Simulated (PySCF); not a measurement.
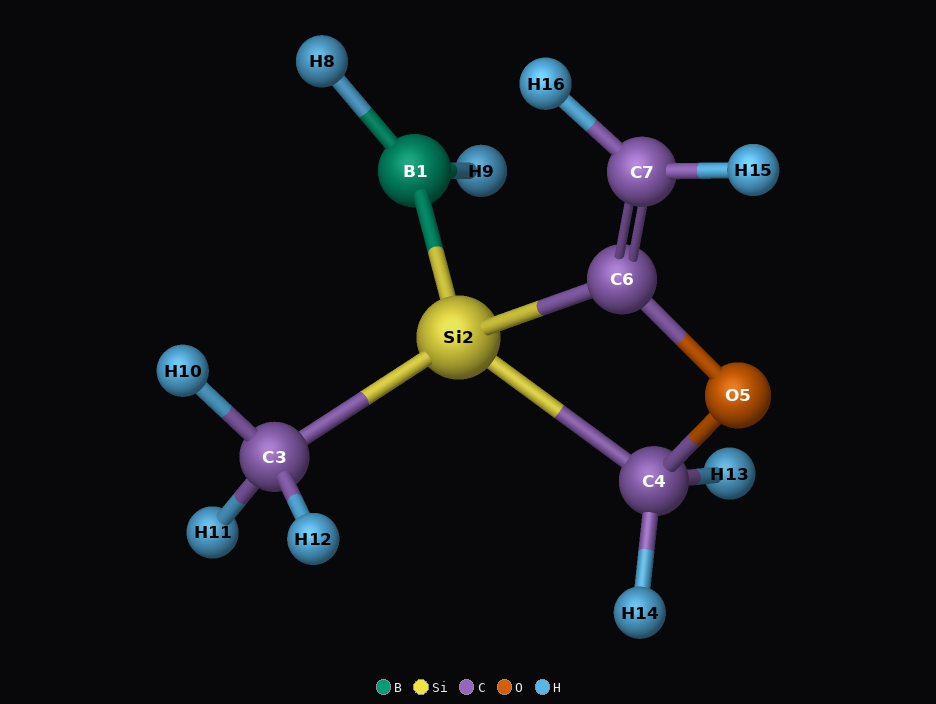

Computed geometry: GFN2-xTB optimisation. No frequency run is at hand to confirm it as a minimum. Properties computed with B3LYP/pcJ-1 indirect spin-spin coupling, non-relativistic, gas phase (PySCF 2.14.0). Isotopes: 11B, 13C, 1H, 17O, 29Si.

Give the spin–spin coupling constants of these pairs, with the number of bonds between them: B1/H9, Si2/C6, B1/C6, Si2/C7, Si2/H13, Si2/H9, B1/H14.

```
    pair  bonds apart  J (Hz)
  B1, H9            1   133.5
 Si2, C6            1   −48.9
  B1, C6            2     1.3
 Si2, C7            2    −6.9
Si2, H13            2     1.1
 Si2, H9            2   −10.9
 B1, H14            3     2.0
```

The geometry is semi-empirical. Around B, Si such bond lengths and angles can be off by a tenth of an ångström or more and by several degrees, and values that hang on the shape move with them.

Time and hardware: the B3LYP/pcJ-1 indirect spin-spin coupling run behind this (16 atoms in its input) took 2.2 min (wall time) on one thread of Arm Neoverse V2, with a peak memory of 1.2 GiB. The host was shared, so the time is rough.
